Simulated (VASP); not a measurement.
The VASP input:

INCAR:
```
ENCUT = 520.000000
SIGMA = 0.020000
EDIFF = 1.00e-07
GGA = CA
PREC = Accurate
IBRION = -1
ISIF = 2
ISMEAR = -1
NBANDS = 15
NELM = 120
NSW = 0
LASPH = .TRUE.
LCHARG = .TRUE.
LELF = .TRUE.
LWAVE = .FALSE.
LREAL = .FALSE.
```

KPOINTS:
```
KPOINTS created by Atomic Simulation Environment
0
Gamma
6 6 6
0 0 0
```

POSCAR:
```
Y  Sb
 1.0000000000000000
     0.0610000000000000    3.4704999999999999    3.4150999999999998
     3.3963999999999999    0.0538000000000000    3.4222999999999999
     3.4689999999999999    3.5503000000000000   -0.0188000000000000
 Y   Sb
   1   1
Cartesian
  3.3889066399999996  0.0717254600000000  3.4315016099999998
  1.7504040999999999  1.8706826499999998  1.8012553299999998
```

Run as:
```bash
mpirun -np 1 vasp_std
```

System: YSb, space group P1 (No. 1), 2 atoms in the cell, zincblende type, strained and displaced.

VASP; DFT, LDA, plane waves, PAW, 6×6×6 k mesh, 520 eV cutoff.

What will the density of states look like?

There is a gap; over the k points computed it is 1.21 eV (direct among those points). The upper group of valence states starts about 2.1 eV under the valence-band top (which lies at −0.4 eV on this axis), with a gap beneath it; it holds about 6 electrons a cell. Within the window shown, the tallest peak of the filled states lies 0.4 eV under the valence-band top, at about 5.5 states per eV and cell.

The atoms aren't at rest in this cell (largest force 0.9 eV/Å), so the relaxed material can differ. Spin-orbit coupling is left out, which matters for Sb.

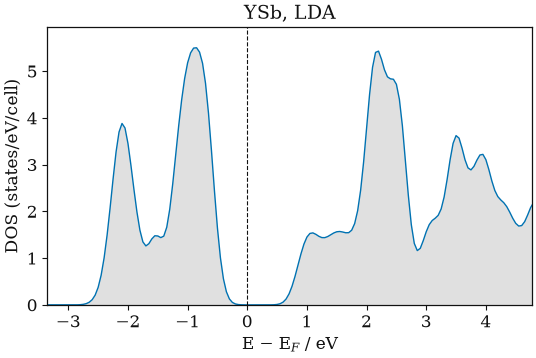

Density of states. Energies are counted from the Fermi level. The curve is built from the levels of the k mesh with Gaussians 0.3 eV wide, which also blur the band edges.

Run time: the LDA single point behind this (2 atoms in its input) took 1.9 min of wall time on one MPI rank of Intel Xeon Platinum 8488C. The host was shared, so the time is rough.
